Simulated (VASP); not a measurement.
**Al2InN3: geometry relaxation (part 1 of 5)**

The run: geometry relaxation of Al2InN3 (12 atoms in the cell). Method and program: Kohn-Sham DFT of a periodic cell, PBE, VASP PAW PBE potentials, recommended (VASP 6.6.1).

The structure was built on a prototype by a generator; it need not be a known phase. The run did not end well.

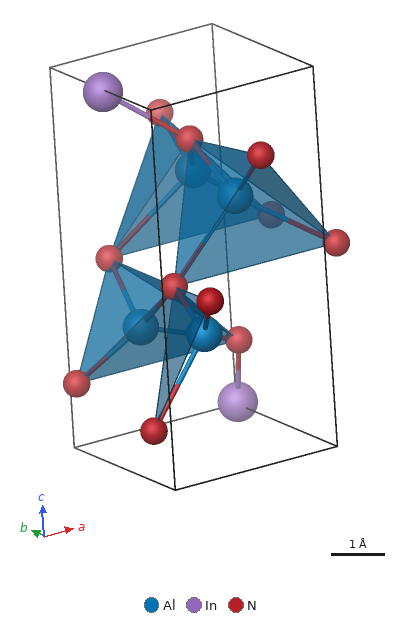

*The input geometry (polyhedral view of the cell of the calculation, set on other vectors, seen slightly off an axis; polyhedra are completed across the faces of the cell). An atom can appear more than once, as a periodic image.*

## INCAR
```
SYSTEM = Al2InN3
PREC = Normal
ENCUT = 520
EDIFF = 1E-5
ISMEAR = 0
SIGMA = 0.05
LREAL = Auto
LASPH = .True.
NELM = 80
ALGO = Fast
ISIF = 3
LWAVE = .False.
LCHARG = .False.
GGA = PE
IBRION = 2
NSW = 110
EDIFFG = -0.03
ISYM = 0
KPAR = 8
```

## KPOINTS
```
regular mesh
0
Gamma
  7 7 7
  0 0 0
```

## POSCAR
```
Al2InN3
1.0
   -3.3877822700      3.3511727600     13.7946621300
    1.5888838900     -1.6163938000      6.8588151500
    1.6920612700      1.6145639300     -6.8834464200
Al In N
4 2 6
Direct
    0.3292931000      0.6665756000      0.9853546200
    0.8161503100      0.6124493400      0.9126627400
    0.1642934700      0.3110781700      0.9939699500
    0.6968483300      0.4101806900      0.1238249100
    0.9561657500      0.0047995000      0.9290693200
    0.5130103300      0.9902220700      0.0037903000
    0.2032482900      0.8537507800      0.3913105200
    0.7716615100      0.8919639000      0.6401641000
    0.0533785700      0.5225574500      0.4260959700
    0.5786945400      0.6384279900      0.5893021300
    0.4021577700      0.2330470000      0.4919345100
    0.8892336400      0.2959705500      0.5588432300
```

Machine: 8 threads of AMD EPYC (Zen 5), 192 GiB of memory available, shared host.

Launched with:
```bash
cat potpaw_PBE.64/Al/POTCAR potpaw_PBE.64/In_d/POTCAR potpaw_PBE.64/N/POTCAR > POTCAR
mpirun -np 8 vasp_std > vasp.out
```

## OSZICAR
```
N       E                     dE             d eps       ncg     rms          rms(c)
DAV:   1     0.713399097142E+03    0.71340E+03   -0.30171E+04 14104   0.187E+03
DAV:   2     0.511575750829E+02   -0.66224E+03   -0.63365E+03 15058   0.481E+02
DAV:   3    -0.798797040839E+02   -0.13104E+03   -0.12685E+03 18412   0.204E+02
DAV:   4    -0.875250911551E+02   -0.76454E+01   -0.75927E+01 18144   0.530E+01
DAV:   5    -0.877947058040E+02   -0.26961E+00   -0.26932E+00 19256   0.104E+01    0.281E+01
RMM:   6    -0.700711001601E+02    0.17724E+02   -0.65864E+01 16579   0.331E+01    0.127E+01
RMM:   7    -0.709681684683E+02   -0.89707E+00   -0.15619E+01 20030   0.209E+01    0.639E+00
RMM:   8    -0.706832333904E+02    0.28494E+00   -0.17202E+00 14336   0.682E+00    0.227E+00
RMM:   9    -0.706841408726E+02   -0.90748E-03   -0.37168E-01 20065   0.417E+00    0.116E+00
RMM:  10    -0.706745661724E+02    0.95747E-02   -0.35198E-01 15134   0.265E+00    0.101E+00
RMM:  11    -0.706706322695E+02    0.39339E-02   -0.50425E-02 19213   0.182E+00    0.623E-01
RMM:  12    -0.706620197301E+02    0.86125E-02   -0.29202E-02 14897   0.844E-01    0.230E-01
RMM:  13    -0.706628278760E+02   -0.80815E-03   -0.10138E-02 21665   0.533E-01    0.204E-01
RMM:  14    -0.706628289753E+02   -0.10993E-05   -0.91179E-04 18927   0.166E-01    0.259E-01
RMM:  15    -0.706626432854E+02    0.18569E-03   -0.81613E-04 16621   0.128E-01    0.497E-01
RMM:  16    -0.706626875327E+02   -0.44247E-04   -0.52615E-04 18639   0.118E-01    0.143E-01
RMM:  17    -0.706627278181E+02   -0.40285E-04   -0.18375E-04 17360   0.609E-02    0.340E-01
RMM:  18    -0.706626628252E+02    0.64993E-04   -0.11032E-04 13419   0.589E-02    0.802E-02
RMM:  19    -0.706626539021E+02    0.89231E-05   -0.95767E-05 13359   0.397E-02
   1 F= -.70662654E+02 E0= -.70662654E+02  d E =-.706627E+02
       N       E                     dE             d eps       ncg     rms          rms(c)
DAV:   1    -0.135877724557E+02    0.57075E+02   -0.59135E+03 17137   0.678E+02    0.967E+01
RMM:   2    -0.494806149607E+02   -0.35893E+02   -0.50336E+02 21507   0.158E+02    0.191E+01
RMM:   3    -0.661985333971E+02   -0.16718E+02   -0.15988E+02 20498   0.807E+01    0.286E+01
RMM:   4    -0.694186379143E+02   -0.32201E+01   -0.47316E+01 19419   0.363E+01    0.310E+01
RMM:   5    -0.691513720319E+02    0.26727E+00   -0.13528E+01 19673   0.191E+01    0.271E+01
RMM:   6    -0.683866589769E+02    0.76471E+00   -0.50111E+00 19224   0.103E+01    0.125E+01
RMM:   7    -0.682800712306E+02    0.10659E+00   -0.13815E+00 19287   0.710E+00    0.432E+00
RMM:   8    -0.683446151235E+02   -0.64544E-01   -0.55411E-01 19075   0.484E+00    0.221E+00
RMM:   9    -0.683762611924E+02   -0.31646E-01   -0.27000E-01 20078   0.262E+00    0.140E+00
RMM:  10    -0.683898054925E+02   -0.13544E-01   -0.83605E-02 20453   0.125E+00    0.212E+00
RMM:  11    -0.684314342803E+02   -0.41629E-01   -0.63962E-02 18328   0.847E-01    0.383E+00
RMM:  12    -0.683845316616E+02    0.46903E-01   -0.12178E-01 18383   0.118E+00    0.426E-01
RMM:  13    -0.683867795712E+02   -0.22479E-02   -0.17092E-02 20731   0.570E-01    0.322E-01
RMM:  14    -0.683864537494E+02    0.32582E-03   -0.41574E-03 16300   0.320E-01    0.218E-01
RMM:  15    -0.683871218132E+02   -0.66806E-03   -0.34094E-03 18320   0.268E-01    0.338E-01
RMM:  16    -0.683866024935E+02    0.51932E-03   -0.61948E-04 18399   0.132E-01    0.155E-01
RMM:  17    -0.683863541039E+02    0.24839E-03   -0.90005E-04 15893   0.125E-01    0.657E-02
RMM:  18    -0.683863354588E+02    0.18645E-04   -0.13340E-04 16602   0.615E-02    0.490E-02
RMM:  19    -0.683863388375E+02   -0.33788E-05   -0.31055E-05  9819   0.315E-02
   2 F= -.68386339E+02 E0= -.68385796E+02  d E =0.227632E+01
       N       E                     dE             d eps       ncg     rms          rms(c)
DAV:   1    -0.717037708722E+02   -0.33174E+01   -0.76858E+02 15253   0.177E+02    0.165E+01
RMM:   2    -0.721162068382E+02   -0.41244E+00   -0.23570E+01 17254   0.302E+01    0.437E+00
RMM:   3    -0.722834881911E+02   -0.16728E+00   -0.53122E+00 18752   0.167E+01    0.447E+00
RMM:   4    -0.723156362070E+02   -0.32148E-01   -0.97310E-01 20834   0.609E+00    0.477E+00
RMM:   5    -0.722990787282E+02    0.16557E-01   -0.15856E-01 18267   0.216E+00    0.295E+00
RMM:   6    -0.722764156454E+02    0.22663E-01   -0.98392E-02 14836   0.192E+00    0.131E+00
RMM:   7    -0.722770662447E+02   -0.65060E-03   -0.34820E-02 21334   0.103E+00    0.681E-01
RMM:   8    -0.722768662332E+02    0.20001E-03   -0.55257E-03 21175   0.390E-01    0.594E-01
RMM:   9    -0.722758145081E+02    0.10517E-02   -0.22409E-03 17310   0.213E-01    0.567E-01
RMM:  10    -0.722770449229E+02   -0.12304E-02   -0.16364E-03 17445   0.197E-01    0.770E-01
RMM:  11    -0.722759414211E+02    0.11035E-02   -0.33778E-03 19742   0.299E-01    0.156E+00
RMM:  12    -0.722762918336E+02   -0.35041E-03   -0.59161E-04 20585   0.141E-01    0.192E+00
RMM:  13    -0.722761045293E+02    0.18730E-03   -0.17358E-04 15977   0.600E-02    0.172E+00
RMM:  14    -0.722758938462E+02    0.21068E-03   -0.12316E-04 14648   0.465E-02    0.140E+00
RMM:  15    -0.722756112590E+02    0.28259E-03   -0.41665E-04 20756   0.918E-02    0.785E-01
RMM:  16    -0.722755106316E+02    0.10063E-03   -0.44718E-04 22156   0.101E-01    0.204E-01
RMM:  17    -0.722755008200E+02    0.98116E-05   -0.83123E-05 13260   0.464E-02
   3 F= -.72275501E+02 E0= -.72275262E+02  d E =-.161285E+01
       N       E                     dE             d eps       ncg     rms          rms(c)
DAV:   1    -0.738116317749E+02   -0.15361E+01   -0.20745E+02 14798   0.797E+01    0.759E+00
RMM:   2    -0.738075398893E+02    0.40919E-02   -0.58247E+00 17025   0.158E+01    0.247E+00
RMM:   3    -0.738804981123E+02   -0.72958E-01   -0.16961E+00 18058   0.841E+00    0.185E+00
RMM:   4    -0.738956041907E+02   -0.15106E-01   -0.33163E-01 20444   0.345E+00    0.219E+00
RMM:   5    -0.738949664111E+02    0.63778E-03   -0.36850E-02 20430   0.107E+00    0.167E+00
RMM:   6    -0.738882969332E+02    0.66695E-02   -0.23539E-02 14242   0.932E-01    0.657E-01
RMM:   7    -0.738885588475E+02   -0.26191E-03   -0.10180E-02 20771   0.551E-01    0.483E-01
RMM:   8    -0.738889840969E+02   -0.42525E-03   -0.19265E-03 19791   0.230E-01    0.547E-01
RMM:   9    -0.738882939651E+02    0.69013E-03   -0.91315E-04 15777   0.147E-01    0.323E-01
RMM:  10    -0.738880728963E+02    0.22107E-03   -0.10544E-03 17427   0.145E-01    0.326E-01
RMM:  11    -0.738882083100E+02   -0.13541E-03   -0.14873E-04 14965   0.872E-02    0.265E-01
RMM:  12    -0.738880986851E+02    0.10962E-03   -0.14188E-04 16249   0.646E-02    0.271E-01
RMM:  13    -0.738880747424E+02    0.23943E-04   -0.97889E-05 14084   0.412E-02    0.258E-01
RMM:  14    -0.738880742298E+02    0.51253E-06   -0.12023E-05  8266   0.256E-02
   4 F= -.73888074E+02 E0= -.73888016E+02  d E =-.322542E+01
       N       E                     dE             d eps       ncg     rms          rms(c)
DAV:   1    -0.739875140892E+02   -0.99439E-01   -0.11501E+03 14425   0.228E+02    0.233E+01
RMM:   2    -0.752933412317E+02   -0.13058E+01   -0.36456E+01 17329   0.397E+01    0.508E+00
RMM:   3    -0.758144430158E+02   -0.52110E+00   -0.93123E+00 19435   0.209E+01    0.654E+00
RMM:   4    -0.758799256176E+02   -0.65483E-01   -0.15437E+00 19662   0.765E+00    0.637E+00
RMM:   5    -0.758577509639E+02    0.22175E-01   -0.20332E-01 18795   0.258E+00    0.393E+00
RMM:   6    -0.758205363409E+02    0.37215E-01   -0.12715E-01 14427   0.235E+00    0.151E+00
RMM:   7    -0.758271232966E+02   -0.65870E-02   -0.77346E-02 20899   0.140E+00    0.130E+00
RMM:   8    -0.758315967059E+02   -0.44734E-02   -0.14467E-02 19911   0.606E-01    0.171E+00
RMM:   9    -0.758255270615E+02    0.60696E-02   -0.60357E-03 15640   0.398E-01    0.102E+00
RMM:  10    -0.758232383368E+02    0.22887E-02   -0.75133E-03 17021   0.363E-01    0.756E-01
RMM:  11    -0.758236548646E+02   -0.41653E-03   -0.65882E-04 17168   0.199E-01    0.674E-01
RMM:  12    -0.758231259767E+02    0.52889E-03   -0.91128E-04 17651   0.135E-01    0.495E-01
RMM:  13    -0.758228240354E+02    0.30194E-03   -0.61912E-04 17998   0.965E-02    0.395E-01
RMM:  14    -0.758227759858E+02    0.48050E-04   -0.11670E-04 15487   0.551E-02    0.319E-01
RMM:  15    -0.758226747078E+02    0.10128E-03   -0.10709E-04 13202   0.446E-02    0.250E-01
RMM:  16    -0.758225694261E+02    0.10528E-03   -0.29211E-04 16834   0.638E-02    0.156E-01
RMM:  17    -0.758225590211E+02    0.10405E-04   -0.44530E-05 10673   0.346E-02    0.839E-02
RMM:  18    -0.758225507117E+02    0.83094E-05   -0.35648E-05 10245   0.325E-02
   5 F= -.75822551E+02 E0= -.75822551E+02  d E =-.515990E+01
       N       E                     dE             d eps       ncg     rms          rms(c)
DAV:   1    -0.757575211714E+02    0.65038E-01   -0.78761E+01 14403   0.505E+01    0.527E+00
RMM:   2    -0.758179422227E+02   -0.60421E-01   -0.22912E+00 17161   0.111E+01    0.175E+00
RMM:   3    -0.758579258421E+02   -0.39984E-01   -0.89241E-01 20270   0.595E+00    0.133E+00
RMM:   4    -0.758673312925E+02   -0.94055E-02   -0.12520E-01 19211   0.209E+00    0.121E+00
RMM:   5    -0.758675640124E+02   -0.23272E-03   -0.15097E-02 21431   0.722E-01    0.104E+00
RMM:   6    -0.758659170584E+02    0.16470E-02   -0.37640E-03 16961   0.432E-01    0.264E-01
RMM:   7    -0.758652440647E+02    0.67299E-03   -0.52481E-03 15506   0.406E-01    0.436E-01
RMM:   8    -0.758652693344E+02   -0.25270E-04   -0.12574E-03 21259   0.233E-01    0.166E-01
RMM:   9    -0.758654289134E+02   -0.15958E-03   -0.48023E-04 17493   0.107E-01    0.306E-01
RMM:  10    -0.758652147088E+02    0.21420E-03   -0.54833E-04 16890   0.117E-01    0.180E-01
RMM:  11    -0.758652227333E+02   -0.80245E-05   -0.16098E-04 16799   0.698E-02    0.151E-01
RMM:  12    -0.758652298077E+02   -0.70744E-05   -0.19028E-05  8360   0.328E-02
   6 F= -.75865230E+02 E0= -.75865230E+02  d E =-.520258E+01
       N       E                     dE             d eps       ncg     rms          rms(c)
DAV:   1    -0.758920093462E+02   -0.26787E-01   -0.14688E+01 17164   0.249E+01    0.154E+00
RMM:   2    -0.758929721505E+02   -0.96280E-03   -0.29719E-01 16283   0.412E+00    0.622E-01
RMM:   3    -0.758939013978E+02   -0.92925E-03   -0.83539E-02 17885   0.198E+00    0.196E-01
RMM:   4    -0.758949952789E+02   -0.10939E-02   -0.18240E-02 19275   0.922E-01    0.265E-01
RMM:   5    -0.758951764978E+02   -0.18122E-03   -0.25702E-03 21426   0.295E-01    0.289E-01
RMM:   6    -0.758951952938E+02   -0.18796E-04   -0.26335E-04 18316   0.903E-02    0.335E-01
RMM:   7    -0.758950115679E+02    0.18373E-03   -0.50947E-04 14109   0.129E-01    0.119E-01
RMM:   8    -0.758950087585E+02    0.28093E-05   -0.15861E-04 18669   0.715E-02    0.119E-01
RMM:   9    -0.758950044857E+02    0.42729E-05   -0.23058E-05  8444   0.344E-02
   7 F= -.75895004E+02 E0= -.75895004E+02  d E =-.523235E+01
       N       E                     dE             d eps       ncg     rms          rms(c)
DAV:   1    -0.737158053134E+02    0.21792E+01   -0.10182E+03 16272   0.212E+02    0.221E+01
RMM:   2    -0.778716066200E+02   -0.41558E+01   -0.49908E+01 17131   0.438E+01    0.455E+00
RMM:   3    -0.782401168425E+02   -0.36851E+00   -0.87626E+00 18994   0.216E+01    0.761E+00
RMM:   4    -0.781124045643E+02    0.12771E+00   -0.13116E+00 18511   0.754E+00    0.422E+00
RMM:   5    -0.780638399808E+02    0.48565E-01   -0.39472E-01 16891   0.368E+00    0.917E-01
RMM:   6    -0.780586378423E+02    0.52021E-02   -0.11742E-01 19466   0.202E+00    0.389E-01
RMM:   7    -0.780601277979E+02   -0.14900E-02   -0.26802E-02 20319   0.890E-01    0.325E-01
RMM:   8    -0.780604625252E+02   -0.33473E-03   -0.50386E-03 21442   0.334E-01    0.318E-01
RMM:   9    -0.780605602965E+02   -0.97771E-04   -0.29755E-03 15648   0.250E-01    0.118E-01
RMM:  10    -0.780603977451E+02    0.16255E-03   -0.55966E-04 16931   0.190E-01    0.247E-02
RMM:  11    -0.780604276045E+02   -0.29859E-04   -0.41816E-04 17595   0.936E-02    0.478E-02
RMM:  12    -0.780604251188E+02    0.24858E-05   -0.76491E-05 14353   0.513E-02
   8 F= -.78060425E+02 E0= -.78060425E+02  d E =-.216542E+01
       N       E                     dE             d eps       ncg     rms          rms(c)
DAV:   1    -0.780452622695E+02    0.15165E-01   -0.57082E+01 14114   0.412E+01    0.286E+00
RMM:   2    -0.781438982145E+02   -0.98636E-01   -0.14784E+00 17806   0.908E+00    0.926E-01
RMM:   3    -0.781674719244E+02   -0.23574E-01   -0.44242E-01 18351   0.425E+00    0.708E-01
RMM:   4    -0.781697118802E+02   -0.22400E-02   -0.54783E-02 20821   0.147E+00    0.632E-01
RMM:   5    -0.781686455328E+02    0.10663E-02   -0.77089E-03 16483   0.512E-01    0.156E-01
RMM:   6    -0.781683719400E+02    0.27359E-03   -0.45576E-03 16453   0.340E-01    0.127E-01
RMM:   7    -0.781683912900E+02   -0.19350E-04   -0.14041E-03 20670   0.205E-01    0.118E-01
RMM:   8    -0.781684078131E+02   -0.16523E-04   -0.25598E-04 16353   0.760E-02    0.147E-01
RMM:   9    -0.781684106811E+02   -0.28680E-05   -0.45744E-05 10786   0.354E-02
   9 F= -.78168411E+02 E0= -.78168411E+02  d E =-.227341E+01
       N       E                     dE             d eps       ncg     rms          rms(c)
DAV:   1    -0.798818221897E+02   -0.17134E+01   -0.37759E+02 16027   0.142E+02    0.152E+01
RMM:   2    -0.793051580569E+02    0.57666E+00   -0.17626E+01 16438   0.300E+01    0.404E+00
RMM:   3    -0.794469197802E+02   -0.14176E+00   -0.49474E+00 18316   0.144E+01    0.298E+00
RMM:   4    -0.794265283978E+02    0.20391E-01   -0.85126E-01 17228   0.643E+00    0.266E+00
RMM:   5    -0.794247736633E+02    0.17547E-02   -0.17763E-01 19846   0.270E+00    0.194E+00
RMM:   6    -0.794213792279E+02    0.33944E-02   -0.47814E-02 18545   0.116E+00    0.416E-01
RMM:   7    -0.794186035080E+02    0.27757E-02   -0.30133E-02 16828   0.110E+00    0.497E-01
RMM:   8    -0.794187421448E+02   -0.13864E-03   -0.61939E-03 19783   0.523E-01    0.375E-01
RMM:   9    -0.794203417545E+02   -0.15996E-02   -0.41575E-03 16543   0.303E-01    0.663E-01
RMM:  10    -0.794183499326E+02    0.19918E-02   -0.60295E-03 18424   0.389E-01    0.298E-01
RMM:  11    -0.794184237263E+02   -0.73794E-04   -0.58077E-04 18267   0.163E-01    0.246E-01
RMM:  12    -0.794184324411E+02   -0.87147E-05   -0.18840E-04 16464   0.668E-02    0.308E-01
RMM:  13    -0.794184221809E+02    0.10260E-04   -0.81223E-05 13613   0.530E-02    0.208E-01
RMM:  14    -0.794184209877E+02    0.11932E-05   -0.14084E-05  8272   0.239E-02
  10 F= -.79418421E+02 E0= -.79418421E+02  d E =-.125001E+01
       N       E                     dE             d eps       ncg     rms          rms(c)
DAV:   1    -0.794269488968E+02   -0.85267E-02   -0.14908E+00 17248   0.960E+00    0.720E-01
RMM:   2    -0.794239474283E+02    0.30015E-02   -0.43725E-02 15224   0.165E+00    0.304E-01
RMM:   3    -0.794236524225E+02    0.29501E-03   -0.15015E-02 18276   0.842E-01    0.798E-02
RMM:   4    -0.794238037847E+02   -0.15136E-03   -0.32080E-03 16773   0.388E-01    0.845E-02
RMM:   5    -0.794238398182E+02   -0.36033E-04   -0.70109E-04 19874   0.155E-01    0.939E-02
RMM:   6    -0.794238569673E+02   -0.17149E-04   -0.83150E-05 14039   0.675E-02    0.470E-02
RMM:   7    -0.794238191494E+02    0.37818E-04   -0.11357E-04 14464   0.710E-02    0.103E-01
RMM:   8    -0.794238178539E+02    0.12956E-05   -0.34804E-05  9424   0.429E-02
  11 F= -.79423818E+02 E0= -.79423818E+02  d E =-.125541E+01
       N       E                     dE             d eps       ncg     rms          rms(c)
DAV:   1    -0.798261695114E+02   -0.40235E+00   -0.84458E+01 16120   0.557E+01    0.478E+00
RMM:   2    -0.798366544562E+02   -0.10485E-01   -0.27547E+00 17205   0.114E+01    0.163E+00
RMM:   3    -0.798390602284E+02   -0.24058E-02   -0.70568E-01 17453   0.543E+00    0.996E-01
RMM:   4    -0.798366720816E+02    0.23881E-02   -0.11987E-01 18965   0.238E+00    0.769E-01
RMM:   5    -0.798364386798E+02    0.23340E-03   -0.22583E-02 19216   0.932E-01    0.435E-01
RMM:   6    -0.798364426404E+02   -0.39606E-05   -0.72338E-03 20360   0.417E-01    0.109E-01
RMM:   7    -0.798364362062E+02    0.64342E-05   -0.10856E-03 20489   0.189E-01    0.118E-01
RMM:   8    -0.798364544646E+02   -0.18258E-04   -0.24120E-04 16481   0.751E-02    0.128E-01
RMM:   9    -0.798364579194E+02   -0.34548E-05   -0.46916E-05 11429   0.394E-02
```

The PBE cell relaxation behind this (12 atoms in its input) was stopped at its time limit after 56 min of wall time on 8 MPI ranks of AMD EPYC 9R45 (Zen 5). The machine was shared with other jobs.
